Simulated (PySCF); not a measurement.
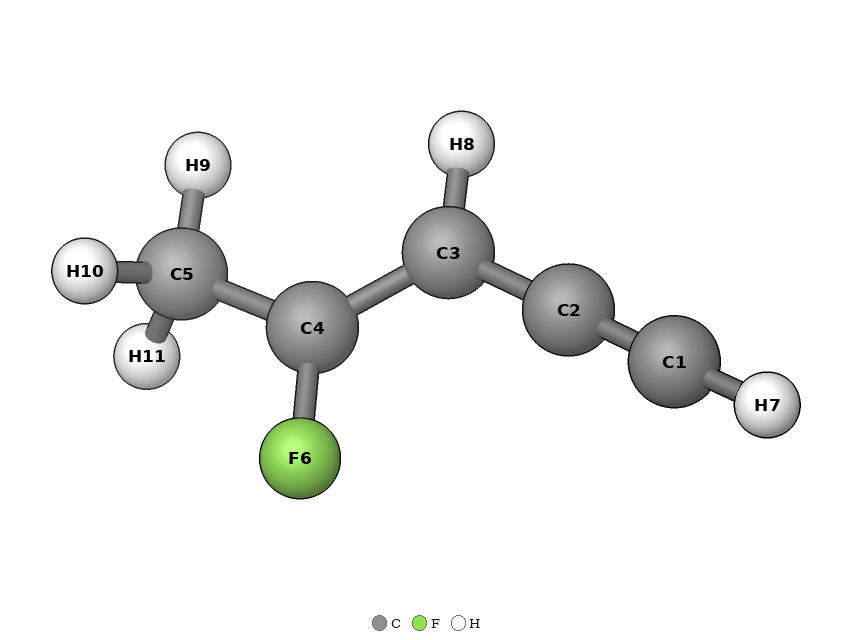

The species has charge +1 and is a spin doublet. The computed structure is the end point of a GFN2-xTB optimisation. No frequency run is at hand to confirm it as a minimum. Level of theory: UKS B3LYP, pcH-1 on C F H, non-relativistic (PySCF 2.14.0). Fermi-contact and spin-dipolar terms alone, no spin-orbit part.

### Which nucleus has the largest dipolar (anisotropic) hyperfine coupling?

19F at F6: principal values −125.6, −119.6, 245.3 MHz.

List the isotropic and dipolar parts for the nuclei with the largest dipolar parts, one of each equivalent set.

| atom | isotope | a_iso (MHz) | dipolar part (MHz) |
| --- | --- | --- | --- |
| F6 | 19F | 55.3 | −125.6, −119.6, 245.3 |
| C1 | 13C | 34.5 | −40.7, −34.8, 75.5 |
| C3 | 13C | 13.1 | −25.3, −23.5, 48.8 |
| C4 | 13C | 11.5 | −24.9, −22.6, 47.5 |
| H7 | 1H | −39.1 | −17.7, −3.8, 21.6 |
| H8 | 1H | −24.3 | −11.3, −3.1, 14.4 |
| C2 | 13C | −34.1 | −12.9, 4.7, 8.2 |
| H10 | 1H | 65.0 | −3.2, −1.9, 5.1 |

The PySCF run behind this (11 atoms in its input) took 23 s on one thread of Arm Neoverse V2, with a peak memory of 0.68 GiB. The host was shared with other jobs, which can slow a run.
